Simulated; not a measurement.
# Run report: NaAgBr$_{2}$, single-point calculation

- system: NaAgBr$_{2}$ (R-3m, 4 atoms in the cell)
- method: DFT, HSE06, plane waves, PAW, no spin polarisation (unnamed code)

The structure was built on a prototype by a generator; it need not be a known phase. The geometry comes from this level: r2SCAN.

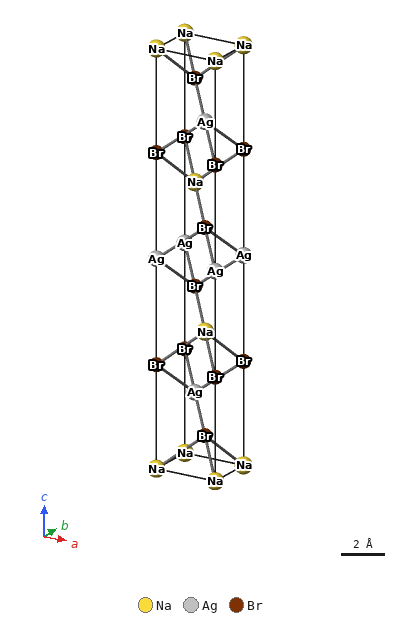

Fig. 1: The input geometry (ball-and-stick view of the cell 3 times as large as that of the calculation, set on its symmetry axes, seen slightly off an axis). Near neighbours in the crystal (not all of them lie inside the picture): Na has 6 Br at 2.96 Å; Ag has 6 Br at 2.91 Å; Br has 3 Ag at 2.91 Å and 3 Na at 2.96 Å.

Summary

| quantity | value |
| --- | --- |
| outcome | converged |
| space group (tolerance 0.01 Å) | R-3m (166) |
| electrons treated | 42 |
| free energy | −14654.6496 eV |
| Fermi energy | 3.811 eV |
| gap on the k-point mesh | 3.52 eV |
| pressure | 0.71 GPa |
| largest force (length of the vector) | 0.026 eV/Å |
| hardware | 4 threads of Arm Neoverse V1, 24 GiB of memory available, shared host |
| wall time | 53 s (CPU time 3.2 min) |
| peak memory | 1.7 GiB |

Notes

Warnings of the run: the exchange loop's threshold is looser than advised for the stress; the SCF threshold is looser than advised for the printed stress.

Input
```yaml
crystal:
  lattice:
    - [2.0883638797, 1.2057174481, 6.6896948059]
    - [-2.0883638797, 1.2057174481, 6.6896948059]
    - [0.0, -2.4114348962, 6.6896948059]
  atoms:
    - { symbol: Na, position: [1.0, 0.0, 0.0] }
    - { symbol: Ag, position: [0.5, 0.5, 0.5] }
    - { symbol: Br, position: [0.2475243086, 0.2475243086, 0.2475243086] }
    - { symbol: Br, position: [0.7524756914, 0.7524756914, 0.7524756914] }
kpoints:
  mp_grid: { grid: [4, 4, 4] }
  band_path:
    path:
      - [0.0, 0.0, 0.0]
      - [0.5, 0.5, 0.5]
      - [0.8116768856, 0.1883231144, 0.5]
      - [0.5, -0.1883231144, 0.1883231144]
      - [0.5, 0.0, 0.0]
      - [0.3441615572, -0.3441615572, 0.0]
      - [0.6558384428, 0.0, 0.3441615572]
      - [0.5, 0.0, 0.5]
    npoints: 1
hamiltonian:
  xc: hse06
scf:
  occupations: { method: fixed }
  n_extra_bands: 5
output:
  forces: true
  stress: true
  eigenvalues: true
```

Run as:
```bash
dft run input.yaml --threads 4 --pin off --max-ram 5529MiB --backend cpu --events-out ev --progress --plain --runs-dir out
```

The program's output
```
Warning: output.stress: scf.convergence.dr2_threshold = 1e-7 eV (the SCF's general default) is looser than the 4e-10 eV advised for a printed stress (1e-10 eV for each atom of the cell: 4). What an SCF threshold leaves in a stress goes as its square root, and in the free energy as the threshold itself, and one threshold admits the most on a small cell: of the crystals measured, under no hybrid functional and no lock of the moments, on runs that ended without the residual-converged pass, on stresses that held no estimate of that error, the worst erred by over 100 MPa in a component at 1e-7 eV an atom and by under 5 at 1e-10. Set scf.convergence.dr2_threshold to 4e-10 eV or tighter. The threshold is an SCF's pass mark: one that does not reach it within its budget of iterations ends unconverged, or closes short of it on a stop that the run arms, and scf.convergence.dr2_threshold's page says what that costs each kind of run
Warning: output.stress: scf.exx.energy_threshold = 1e-6 eV is looser than the 4e-8 eV advised for a stress under a hybrid functional (1e-8 eV for each atom of the cell: 4). Every SCF of the exchange loop can meet its threshold on dr2 while the loop round them stops early: no threshold on dr2 bounds what that leaves in the stress. Set scf.exx.energy_threshold to 4e-8 eV or tighter. The threshold is the loop's pass mark: a loop that does not reach it within its budget of cycles ends unconverged, and scf.exx.energy_threshold's page has the law
basis.fft_grid_basis auto: the FFT boxes are laid along the combinations [[1, 0, -1], [0, 1, -1], [0, 0, 1]] of the cell's own vectors, 4.177, 4.177 and 7.111 Å long. The dense box has 30×30×48 points. Along the cell's own vectors, as sized, it would have 48×48×48, 2.56 times as many. Of the 12 symmetry operations that the crystal satisfies within crystal.symmetry.tolerance (time reversal apart; of a slab, those that keep its plane) the dense box along the cell's own vectors carries 12, and the one as laid loses 8 of those. basis.fft_grid_basis: typed keeps the cell's own vectors: state it where this run's energies or levels are differenced outside the engine with another run's, or held beside a run that keeps those vectors.
scf.n_extra_bands = 5 over 21 filled bands (N_el = 42.0): the run solves 26 bands
Engine: dft, aarch64-unknown-linux-gnu
Pseudopotentials: kind: paw
Pseudopotential: Na, paw, valence charge 9, recommended cutoff 420 eV (normal), Na.paw
Pseudopotential: Ag, paw, valence charge 19, recommended cutoff 420 eV (normal), Ag.paw
Pseudopotential: Br, paw, valence charge 7, recommended cutoff 420 eV (normal), Br.paw
Functional definition: HSE06
  parameter a = 0.25
  parameter omega = 0.11/bohr
  exchange = pbe_x - a*pbe_x_sr(omega) + a*exact_x_sr(omega)
  correlation = pbe_c
davidson cushion auto → on  (no smearing: the cushion is to keep the highest requested band from converging to the state above it; pin scf.eigensolver.cushion to override)
Crystal: 4 atoms, lattice volume = 101.067 Å³
Basis set: ecut = 420 eV, 1961 PW (Γ), FFT grids on a1−a3, a2−a3, a3, exchange–correlation on 60×60×96 points (8 copies of the dense FFT grid, shifted against one another)
Bands: 26, of which v1, the nominal top of the filled ones, is band 21 counted from 1 (20 counted from 0)
Symmetry: 12 space group operations
Space group: R-3m (ITA 166), of the structure as read, at distance tolerance 4.7e-5 Å
k-points: 13 of 64
Non-local potential: Na, projectors of the file, l = 0: 3, l = 1: 2, l = 2: 1
Non-local potential: Ag, projectors of the file, l = 0: 3, l = 1: 2, l = 2: 2, l = 3: 1
Non-local potential: Br, projectors of the file, l = 0: 2, l = 1: 2, l = 2: 2
PAW form: soft (Blöchl's): semilocal exchange-correlation on the pseudo side does not see the compensation charge
PAW frozen core: Na, regenerated for the run's functional, and the local potential with it (the file was generated under x = pbe(κ = 0.804, μ = 0.2195149727645171), c = pbe(β = 0.06672455060314922))
PAW frozen core: Ag, regenerated for the run's functional, and the local potential with it (the file was generated under x = pbe(κ = 0.804, μ = 0.2195149727645171), c = pbe(β = 0.06672455060314922))
PAW frozen core: Br, regenerated for the run's functional, and the local potential with it (the file was generated under x = pbe(κ = 0.804, μ = 0.2195149727645171), c = pbe(β = 0.06672455060314922))
PAW one-centre angular grid: Na, 110 points (default); XC on 96 Gauss nodes
PAW one-centre angular grid: Ag, 590 points (default); XC on 96 Gauss nodes
PAW one-centre angular grid: Br, 110 points (default); XC on 64 Gauss nodes
Initial density: superposition of atomic densities (neutral atoms: chi_scale 0, normalization atom), corrected by the library's trained network
Initial wavefunctions: pseudopotential atomic-orbital guess
Functional: x = pbe(κ = 0.804, μ = 0.2195149727645171), c = pbe(β = 0.06672455060314922), warm-up for x = pbe(κ = 0.804, μ = 0.2195149727645171) + 0.25 (exact − pbe) at short range (hse, ω = 0.20786987370883472 Å⁻¹), c = pbe(β = 0.06672455060314922); HSE06 as pw.x's `hse` composes it (authors' and Libxc's form: `xc: wpbeh`)
SCF iter   1: F=—  HF=-14647.067288 eV  |F-HF|=—  |Δ(HF+E_count)|=         —  Δρ=1.80e-3  dr2=3.35e-3  ethr=1.77e-3  ⟨swp⟩=9.5  Hψ=1512  notcnv=0
preconditioner: auto → none  [insulator: Δε(μ)=2.132 eV  Ē_g=10.195 eV  n_scr=28 (ndim 8)  ℏωp=18.8 eV  f_vac=0.030]
iter 2 solved again at ethr=3.62e-7 eV; its pass at ethr=7.98e-6 eV (dr2=1.52e-4 eV) is discarded
SCF iter   2: F=-14647.066989 eV  HF=-14647.067052 eV  |F-HF|=6.27e-5  |Δ(HF+E_count)|=   2.36e-4  Δρ=4.72e-4  dr2=1.52e-4  ethr=3.62e-7  ⟨swp⟩=2.6  Hψ=1878  notcnv=0  defer=1
SCF 1 stopped early in 2 iterations: F = -14647.066989 eV  dr2 = 1.52e-4
  greatest PAW one-centre occupation: 1.000 electrons in one spin orbital (limit 2), on the Ag atom at site 1 (counted from 0), in its partial waves of l = 0
Initial density: handed on by an earlier stage of this run
Initial wavefunctions: those handed on with the density
Functional: x = pbe(κ = 0.804, μ = 0.2195149727645171) + 0.25 (exact − pbe) at short range (hse, ω = 0.20786987370883472 Å⁻¹), c = pbe(β = 0.06672455060314922); HSE06 as pw.x's `hse` composes it (authors' and Libxc's form: `xc: wpbeh`)
Exchange kernel: α = 0.2500, screened, ω = 0.2079 Å⁻¹, Wigner–Seitz truncation, v(0) = 1038.9773 eV·Å³, q-mesh 4×4×4, nearest image of the exchange supercell L = 16.71 Å, pair-density grid 24×24×45, without the augmentation charges, whose exchange is taken in its separable form by FFT convolution over the k-point mesh (the finest that the files' search goes to), smooth part of the exact exchange by density-matrix convolution
Frozen-core exchange: fock
SCF iter   1: F=—  HF=-14654.654155 eV  |F-HF|=—  |Δ(HF+E_count)|=         —  Δρ=7.25e-3  dr2=4.81e-2  ethr=3.61e-6  ⟨swp⟩=6.8  Hψ=1606  notcnv=0
preconditioner: auto → none  [insulator: Δε(μ)=3.530 eV  Ē_g=12.007 eV  n_scr=28 (ndim 8)  ℏωp=18.8 eV  f_vac=0.030]
SCF iter   2: F=—  HF=-14654.640145 eV  |F-HF|=—  |Δ(HF+E_count)|=   1.40e-2  Δρ=2.76e-3  dr2=5.92e-3  ethr=3.61e-6  ⟨swp⟩=4.0  Hψ=1257  notcnv=0
SCF iter   3: F=—  HF=-14654.649462 eV  |F-HF|=—  |Δ(HF+E_count)|=   9.32e-3  Δρ=1.63e-3  dr2=2.14e-3  ethr=3.61e-6  ⟨swp⟩=4.0  Hψ=1111  notcnv=0
SCF iter   4: F=—  HF=-14654.648924 eV  |F-HF|=—  |Δ(HF+E_count)|=   5.39e-4  Δρ=5.53e-4  dr2=2.12e-4  ethr=3.61e-6  ⟨swp⟩=3.0  Hψ=787  notcnv=0
SCF iter   5: F=—  HF=-14654.649187 eV  |F-HF|=—  |Δ(HF+E_count)|=   2.64e-4  Δρ=2.41e-4  dr2=5.63e-5  ethr=4.49e-7  ⟨swp⟩=3.4  Hψ=917  notcnv=0
SCF iter   6: F=-14654.649171 eV  HF=-14654.649171 eV  |F-HF|=5.73e-7  |Δ(HF+E_count)|=   1.58e-5  Δρ=2.22e-5  dr2=2.24e-6  ethr=1.30e-7  ⟨swp⟩=3.0  Hψ=937  notcnv=0
SCF 2 stopped early in 6 iterations: F = -14654.649171 eV  dr2 = 2.24e-6
  Residual-converged pass: ⟨swp⟩=4.0  Hψ=1086  notcnv=0  max |occ|·‖R‖ = 6.6e-6 eV (tolerance 6.7e-6 eV)  dr2=2.25e-6  dr2_onsite=2.30e-8  max |Δocc| = 0.0e0
  greatest PAW one-centre occupation: 1.001 electrons in one spin orbital (limit 2), on the Ag atom at site 1 (counted from 0), in its partial waves of l = 1
hybrid outer 1: dexx = +1.251e-2 eV, tail = 3.28e-5 eV
Exchange kernel: α = 0.2500, screened, ω = 0.2079 Å⁻¹, Wigner–Seitz truncation, v(0) = 1038.9773 eV·Å³, q-mesh 4×4×4, nearest image of the exchange supercell L = 16.71 Å, pair-density grid 24×24×45, without the augmentation charges, whose exchange is taken in its separable form by FFT convolution over the k-point mesh (the finest that the files' search goes to), smooth part of the exact exchange by density-matrix convolution
Frozen-core exchange: fock
SCF iter   1: F=—  HF=-14654.649601 eV  |F-HF|=—  |Δ(HF+E_count)|=         —  Δρ=5.05e-5  dr2=1.20e-6  ethr=3.91e-7  ⟨swp⟩=3.2  Hψ=943  notcnv=0
preconditioner: auto → none  [insulator: Δε(μ)=3.524 eV  Ē_g=11.947 eV  n_scr=28 (ndim 8)  ℏωp=18.8 eV  f_vac=0.039]
SCF iter   2: F=—  HF=-14654.649601 eV  |F-HF|=—  |Δ(HF+E_count)|=   3.12e-7  Δρ=1.54e-5  dr2=9.82e-8  ethr=2.21e-9  ⟨swp⟩=3.6  Hψ=987  notcnv=0
SCF iter   3: F=—  HF=-14654.649601 eV  |F-HF|=—  |Δ(HF+E_count)|=   1.77e-7  Δρ=6.53e-6  dr2=2.06e-8  ethr=1.84e-10  ⟨swp⟩=4.3  Hψ=958  notcnv=0  defer=6
SCF iter   4: F=-14654.649601 eV  HF=-14654.649601 eV  |F-HF|=4.13e-10  |Δ(HF+E_count)|=   3.99e-9  Δρ=1.37e-6  dr2=1.05e-9  ethr=4.45e-11  ⟨swp⟩=3.2  Hψ=887  notcnv=0
SCF 3 converged in 4 iterations: F = -14654.649601 eV  dr2 = 1.05e-9
  Residual-converged pass: ⟨swp⟩=3.8  Hψ=932  notcnv=0  max |occ|·‖R‖ = 6.3e-7 eV (tolerance 6.3e-7 eV)  dr2=1.06e-9  dr2_onsite=7.08e-11  max |Δocc| = 0.0e0
```

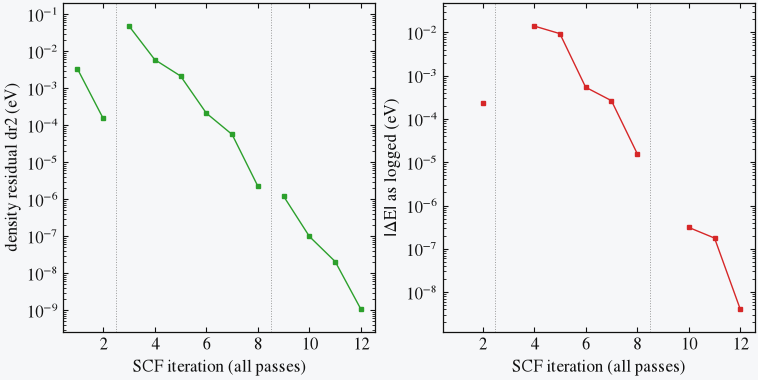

Fig. 2: Convergence of the self-consistent field: density residual dr2 and size of the energy change against the SCF iteration. The run starts with a semilocal functional; after that each stretch between dotted lines is one SCF of the hybrid functional between two exact rebuilds of the exchange operator by the outer loop. Early passes are stopped at a loose threshold. The passes take 2, 6 and 4 iterations.

```
hybrid outer 2: dexx = +4.367e-7 eV, tail = 2.21e-8 eV, Δε = 2.06e-3 eV (about 5.33e-5 eV left of the loop's levels), ΔF = 5.66e-4 eV/Å (tail 3.53e-4)
NSCF: frozen V_eff on 8 k-points
hybrid SCF converged: 2 outer / 10 inner (+2 warm-up), last move |dexx| = 4.37e-7 eV, tail = 2.21e-8 eV
Stability not checked: this state was not tested for a lower state beside it, because the functional holds exact exchange (a hybrid, or Hartree-Fock), whose exchange loop this test does not read (fock_operator; see scf.lower_state_search)
Free energy (F): -14654.649601 eV
Frozen-core exchange: fock
Harris-Foulkes:  -14654.649601 eV  (|F-HF|=4.13e-10)
Internal energy: -14654.649601 eV  (E = F + TS)
E sigma→0 (E₀):  -14654.649601 eV
Fermi energy:    3.810603 eV
--- Per-component energies (eV) ---
  E_band       = -724.774647
  E_kinetic    = 918.018501
  E_local      = -5319.060621  (includes V_loc(G=0)·N_el)
  E_nonlocal   = 340.578664
  E_hartree    = 2204.950956
  E_xc         = -594.661343
  E_vxc        = -390.956463  (∫ρ·V_xc dr)
  E_exx        = -149.886249  (= α·E_x^exact, valence–valence)
  E_paw        = -8677.568636  (= ΣΔE_a)
  E_vpaw       = -383.485612  (= ΣTr[D̂ρ^β])
  E_aug_tail   = 0.000279  (compensation charges beyond the density's cutoff)
  E_ewald      = -3375.681957
  E_core_change = -1.339193  (= ΣΔE_core)
  E_smearing   = -0.000000  (= −TS)
  E_closure    = -0.000002  (closes the sum)
  Σ components = -14654.649601   (vs F -14654.649601, Δ=-1.82e-12)
--- Forces (eV/Å), atoms counted from 1 ---
  atom   1  Na     0.00000000     0.00000000     0.00000000
  atom   2  Ag     0.00000000     0.00000000    -0.00000000
  atom   3  Br     0.00000000     0.00000000     0.02614003
  atom   4  Br     0.00000000    -0.00000000    -0.02614003
  max |Σ_I F_I| component: 3.47e-18 eV/Å
--- Stress (GPa, compression-positive) ---
        0.732713       0.000000       0.000000
        0.000000       0.732713       0.000000
        0.000000       0.000000       0.658002
  P = ⅓ Tr σ = 0.7078 GPa (7.078 kbar)
--- Band table (eV; the first three rows and the last of 13) ---
  k-point 0: bands = ["-89.7814", "-52.0256", "-52.0179", "-52.0179", "-50.6165", "-20.7915", "-20.7855", "-20.7855", "-11.2118", "-10.7939", "-0.1704", "0.4228", "0.4228", "1.3911", "1.3911", "1.7989", "2.7907", "2.7907", "2.8908", "3.6809", "3.6809", "7.3344", "9.8066", "13.0290", "13.0290", "13.6664"]
  k-point 1: bands = ["-89.7814", "-52.0255", "-52.0181", "-52.0179", "-50.6164", "-20.7915", "-20.7896", "-20.7867", "-11.0391", "-10.7659", "0.1923", "0.4821", "0.5142", "0.8497", "1.3209", "1.6340", "2.0672", "2.2961", "2.6094", "3.3623", "3.5394", "9.0553", "10.8515", "11.8662", "13.2251", "13.6747"]
  k-point 2: bands = ["-89.7814", "-52.0254", "-52.0184", "-52.0180", "-50.6163", "-20.7973", "-20.7879", "-20.7879", "-10.8002", "-10.7924", "0.0718", "0.4447", "0.4541", "0.8212", "1.4210", "1.5549", "1.7525", "1.9193", "2.1218", "3.2222", "3.5178", "9.5536", "10.8089", "12.3242", "12.5374", "13.2331"]
  k-point 12: bands = ["-89.7814", "-52.0256", "-52.0179", "-52.0179", "-50.6165", "-20.7916", "-20.7855", "-20.7855", "-11.0592", "-10.9617", "0.4131", "0.4506", "0.4506", "1.3917", "1.3917", "1.5839", "2.0330", "2.6371", "2.6371", "3.8106", "3.8106", "8.8102", "9.5290", "12.8809", "13.4343", "13.4343"]
```

File bands.tsv
```
# k_distance	band_0	band_1	band_2	band_3	band_4	band_5	band_6	band_7	band_8	band_9	band_10	band_11	band_12	band_13	band_14	band_15	band_16	band_17	band_18	band_19	band_20	band_21	band_22	band_23	band_24	band_25
# fermi_ev = 3.810603
# lock_threshold_ev = 1e-6
# [0, 0, 0] at k_distance = 0.000000
# [0.5, 0.5, 0.5] at k_distance = 0.469617
# [0.8116768856, 0.1883231144, 0.5] at k_distance = 1.407348
# [0.5, -0.1883231144, 0.1883231144] at k_distance = 1.740145
# [0.5, 0, 0] at k_distance = 2.306746
# [0.3441615572, -0.3441615572, 0] at k_distance = 2.848362
# [0.6558384428, 0, 0.3441615572] at k_distance = 3.166485
# [0.5, 0, 0.5] at k_distance = 3.635350
# levels_relative_to = fermi_ev
# free_energy_ev = -14654.649601
# largest_residual_norms_ev = 5.608e-4 7.873e-5 8.063e-5 9.985e-5 1.104e-4 3.943e-4 3.949e-4 4.298e-4 1.448e-4 1.759e-4 1.590e-3 1.496e-3 1.046e-3 1.839e-3 2.133e-3 2.290e-3 2.542e-3 2.493e-3 1.920e-3 1.141e-3 1.129e-3 5.494e-4 9.356e-4 1.384e-3 1.155e-3 1.359e-3
0.000000	-93.591965	-55.836174	-55.828477	-55.828477	-54.427142	-24.602117	-24.596105	-24.596105	-15.022387	-14.604530	-3.980984	-3.387831	-3.387831	-2.419492	-2.419492	-2.011745	-1.019943	-1.019943	-0.919820	-0.129738	-0.129738	3.523766	5.995973	9.218347	9.218347	9.855801
0.469617	-93.591963	-55.836174	-55.828472	-55.828472	-54.427142	-24.602180	-24.596105	-24.596105	-14.869824	-14.772268	-3.397457	-3.360037	-3.360037	-2.418915	-2.418915	-2.226660	-1.777615	-1.173496	-1.173496	0.000000	0.000000	4.999586	5.718372	9.070333	9.623722	9.623722
1.407348	-93.591952	-55.835953	-55.828862	-55.828789	-54.426841	-24.604775	-24.603202	-24.598150	-14.581542	-14.580217	-3.466522	-3.430696	-3.311427	-3.154581	-2.809392	-2.248117	-2.190324	-1.752617	-1.708371	-0.550910	-0.413140	5.970243	7.439003	8.197582	8.792029	9.813050
1.740145	-93.591952	-55.835953	-55.828862	-55.828789	-54.426841	-24.604775	-24.603202	-24.598150	-14.581542	-14.580217	-3.466522	-3.430696	-3.311427	-3.154581	-2.809392	-2.248117	-2.190324	-1.752617	-1.708371	-0.550910	-0.413140	5.970243	7.439003	8.197582	8.792029	9.813050
2.306746	-93.591954	-55.835972	-55.829012	-55.828568	-54.426873	-24.607928	-24.598491	-24.598480	-14.610767	-14.603008	-3.738840	-3.365940	-3.356478	-2.989355	-2.389559	-2.255688	-2.058117	-1.891305	-1.688851	-0.588370	-0.292757	5.742959	6.998254	8.513601	8.726760	9.422489
2.848362	-93.591952	-55.835953	-55.828843	-55.828805	-54.426839	-24.604449	-24.603605	-24.598132	-14.583946	-14.575297	-3.501531	-3.374266	-3.338852	-3.024304	-2.918487	-2.269080	-2.198701	-1.785609	-1.689041	-0.535788	-0.437176	5.997729	7.687578	8.013879	8.834658	9.818299
3.166485	-93.591952	-55.835953	-55.828843	-55.828805	-54.426839	-24.604449	-24.603605	-24.598132	-14.583946	-14.575297	-3.501531	-3.374266	-3.338852	-3.024304	-2.918487	-2.269080	-2.198701	-1.785609	-1.689041	-0.535788	-0.437176	5.997729	7.687578	8.013879	8.834658	9.818299
3.635350	-93.591953	-55.835977	-55.829005	-55.828563	-54.426872	-24.607924	-24.598491	-24.598488	-14.632786	-14.579217	-3.992644	-3.310289	-3.182583	-3.147268	-2.431188	-2.255532	-1.990473	-1.875859	-1.769084	-0.093430	-0.086674	4.927470	6.114795	7.991278	9.362849	9.520828
```

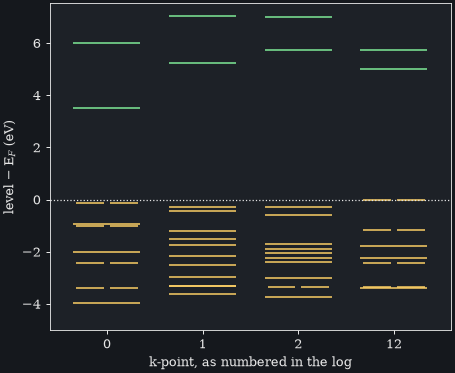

Fig. 3: Kohn–Sham levels near the Fermi level (dotted) at the few k-points that the log prints; levels within 0.02 eV of each other stand side by side. Among these points the highest filled and lowest empty levels are 3.52 eV apart, which is the gap on the mesh.
